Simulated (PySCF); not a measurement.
# Excited-state calculation of C7H4ClFO

- system: C7H4ClFO
- method: TDDFT PBE0/def2-SVPD, vertical, gas phase, core orbitals frozen in the response (PySCF 2.14.0)

The geometry comes from this level: GFN2-xTB. It belongs to a series of runs on one base structure; here: PBE0/def2-SVPD; 25 states; conv 1e-06; damp 0.3.

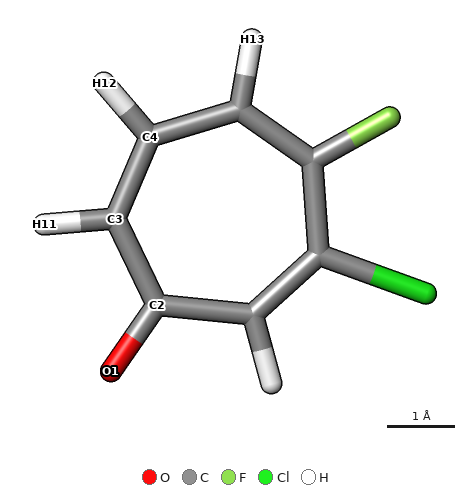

Fig. 1: The structure as given in the input (stick view, seen on its broad side; atoms are numbered from 1 in the order of the input).

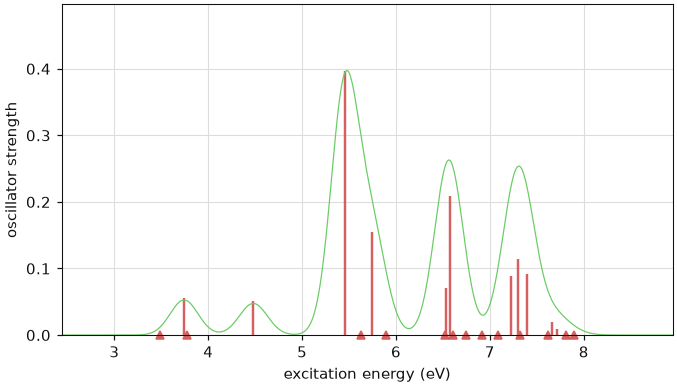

Fig. 2: Computed excitations as sticks (degenerate states added up, dark ones marked on the axis), with a Gaussian envelope of 0.35 eV full width at half maximum, scaled to the tallest. Of the 25 states the lowest lies at 3.49 eV (f = 0.000); the strongest line is at 5.46 eV, or 227 nm (f = 0.397).

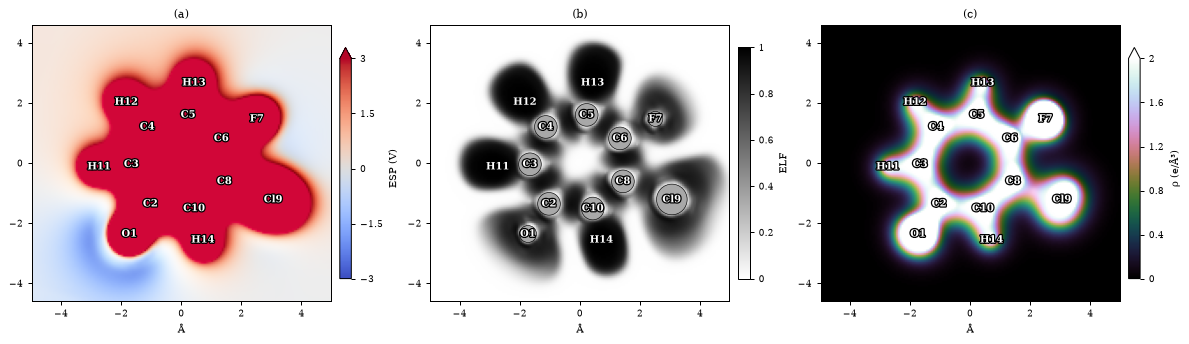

Fig. 3: (a) molecular electrostatic potential; (b) electron localisation function; (c) electron density on the molecular plane. Grey discs, where drawn, cover atomic cores. Atoms in the plane: O, C, F, Cl and H. C–O (1.22 Å): ρ at the midpoint is about 3.2 e/Å³; the ELF peaks at about 0.90 between the atoms (a multiple bond by its length, whose ELF region spreads away from the axis). C–C (1.35 Å): ρ at the midpoint is about 2.2 e/Å³; the ELF peaks at about 0.95 between the atoms (a double or triple bond).

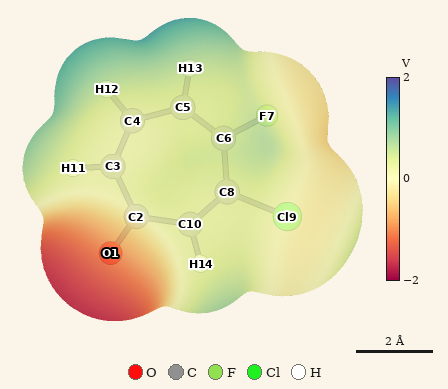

Fig. 4: The molecular electrostatic potential painted on the density surface at 0.001 e/bohr³, seen at a tilt; red is negative and blue positive. Its dipole moment is 3.51 D.

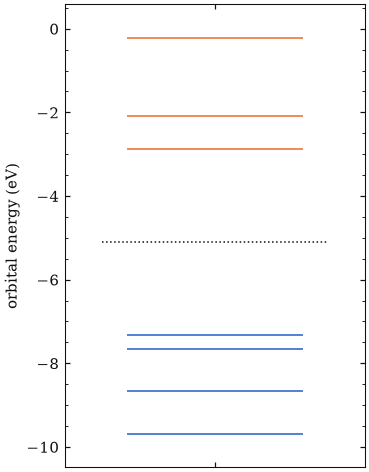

Fig. 5: Orbital energies near the frontier; the dotted line parts filled from empty levels, and levels within 0.02 eV of each other stand side by side. Highest filled −7.32 eV, lowest empty −2.86 eV, 4.46 eV apart.

The input that produced these results follows, with the program's output.

Input file
```
{"job": {"kind": "uv", "xc": "PBE0", "basis": "def2-SVPD", "nstates": 25, "ntriplets": 5, "tda": false, "scf": {"conv": 1e-06, "damp": 0.3}}, "charge": 0, "multiplicity": 1}
O     -0.976353    -2.755363    -0.088628
C     -0.595459    -1.594875    -0.051437
C     -1.578976    -0.516207     0.013993
C     -1.428649     0.824052     0.064967
C     -0.240027     1.598513     0.068674
C      1.042556     1.166483     0.019620
F      1.984556     2.125987     0.033900
C      1.547403    -0.173385    -0.044985
Cl     3.278748    -0.282207    -0.088743
C      0.843918    -1.325886    -0.073505
H     -2.590168    -0.906052     0.021059
H     -2.337202     1.412220     0.109447
H     -0.365378     2.672424     0.115997
H      1.414353    -2.246175    -0.122526
```

The first line tells a small driver script what to run in PySCF; the rest is the geometry in Å.

Command:
```bash
OMP_NUM_THREADS=1 python <driver script> task.json out
```

Output
```
damping 0.30 in the first 6 cycles
final grid: 134504 points
cycle   1  E = -903.0906881941  dE =  1.907e+00  |g| = 9.357e-01  |ddm| = 1.099e+01
cycle   2  E = -902.8884984177  dE =  2.022e-01  |g| = 1.323e+00  |ddm| = 5.044e+00
cycle   3  E = -902.7125148512  dE =  1.760e-01  |g| = 1.565e+00  |ddm| = 6.231e+00
cycle   4  E = -899.4229904426  dE =  3.290e+00  |g| = 3.206e+00  |ddm| = 8.417e+00
cycle   5  E = -890.2447734115  dE =  9.178e+00  |g| = 6.473e+00  |ddm| = 1.888e+01
cycle   6  E = -807.2771164401  dE =  8.297e+01  |g| = 1.305e+01  |ddm| = 1.703e+02
cycle   7  E = -575.7325121925  dE =  2.315e+02  |g| = 2.577e+01  |ddm| = 5.529e+02
cycle   8  E = -766.6701598575  dE = -1.909e+02  |g| = 1.326e+01  |ddm| = 5.166e+02
cycle   9  E = -828.2037852902  dE = -6.153e+01  |g| = 1.221e+01  |ddm| = 3.167e+02
cycle  10  E = -857.2701871080  dE = -2.907e+01  |g| = 9.737e+00  |ddm| = 3.108e+02
cycle  11  E = -899.3593613541  dE = -4.209e+01  |g| = 3.986e+00  |ddm| = 8.285e+01
cycle  12  E = -896.7908789047  dE =  2.568e+00  |g| = 4.516e+00  |ddm| = 1.807e+01
cycle  13  E = -902.2746231418  dE = -5.484e+00  |g| = 1.977e+00  |ddm| = 1.221e+01
cycle  14  E = -903.1848518148  dE = -9.102e-01  |g| = 5.716e-01  |ddm| = 4.906e+00
cycle  15  E = -903.2528076835  dE = -6.796e-02  |g| = 3.960e-01  |ddm| = 2.382e+00
cycle  16  E = -903.2848659769  dE = -3.206e-02  |g| = 9.460e-02  |ddm| = 1.210e+00
cycle  17  E = -903.2868072963  dE = -1.941e-03  |g| = 4.772e-02  |ddm| = 4.081e-01
cycle  18  E = -903.2873202081  dE = -5.129e-04  |g| = 1.923e-02  |ddm| = 1.512e-01
cycle  19  E = -903.2874038062  dE = -8.360e-05  |g| = 1.127e-02  |ddm| = 7.475e-02
cycle  20  E = -903.2874315925  dE = -2.779e-05  |g| = 3.659e-03  |ddm| = 4.380e-02
cycle  21  E = -903.2874342417  dE = -2.649e-06  |g| = 1.006e-03  |ddm| = 1.242e-02
cycle  22  E = -903.2874344983  dE = -2.566e-07  |g| = 2.662e-04  |ddm| = 3.395e-03
converged SCF energy = -903.2874344983

Static polarisability (au): isotropic 103.348, principal 55.670 117.275 137.099

Singlet excitations
state   eV       nm        f      main configurations
  1   3.4915    355.1   0.00001   H-1->L 0.95
  2   3.7431    331.2   0.05605   H->L 0.97
  3   3.7690    329.0   0.00000   H-1->L+1 0.94
  4   4.4808    276.7   0.05055   H->L+1 0.60, H-2->L 0.38
  5   5.4578    227.2   0.39743   H-2->L 0.56, H->L+1 0.31
  6   5.6301    220.2   0.00009   H-3->L 0.97
  7   5.7499    215.6   0.15551   H-2->L+1 0.89
  8   5.8927    210.4   0.00054   H->L+2 0.97
  9   6.5199    190.2   0.00007   H-3->L+1 0.96
 10   6.5296    189.9   0.07067   H-1->L+2 0.95
 11   6.5748    188.6   0.20915   H-4->L 0.82
 12   6.6057    187.7   0.00241   H-5->L 0.98
 13   6.7512    183.6   0.00026   H->L+3 0.90, H-2->L+2 0.08
 14   6.9170    179.2   0.00007   H-2->L+2 0.80
 15   7.0822    175.1   0.00004   H-7->L 0.92
 16   7.2275    171.5   0.00045   H->L+4 0.90
 17   7.2306    171.5   0.08860   H-6->L 0.46, H-1->L+3 0.30, H-4->L+1 0.17
 18   7.3017    169.8   0.11354   H-1->L+3 0.62, H-6->L 0.16, H-4->L+1 0.13
 19   7.3225    169.3   0.00013   H-5->L+1 0.89
 20   7.3923    167.7   0.09137   H-4->L+1 0.62, H-6->L 0.29
 21   7.6182    162.7   0.00001   H-8->L 0.90
 22   7.6612    161.8   0.01916   H-1->L+4 0.92
 23   7.7196    160.6   0.00959   H->L+5 0.94
 24   7.8105    158.7   0.00196   H-3->L+2 0.93
 25   7.8953    157.0   0.00334   H-7->L+1 0.82, H-8->L+1 0.12

Triplet excitations (Tamm-Dancoff, eV): 2.3014 3.0992 3.2271 3.4158 3.8656
```

Key numbers

```csv
quantity,value
outcome,converged
total energy,−903.287434 hartree
HOMO,−7.32 eV
LUMO,−2.86 eV
dipole moment,3.51 D
mean polarisability,103.35 a.u.
lowest singlet excitation,3.49 eV
hardware,"1 CPU thread, shared host"
wall time,1.8 min
peak memory,0.97 GiB
```

Remarks

Settings chosen away from the usual ones: PBE0/def2-SVPD; 25 states; conv 1e-06; damp 0.3.

Hardware: one thread of Arm Neoverse V2. The machine was shared with other jobs.
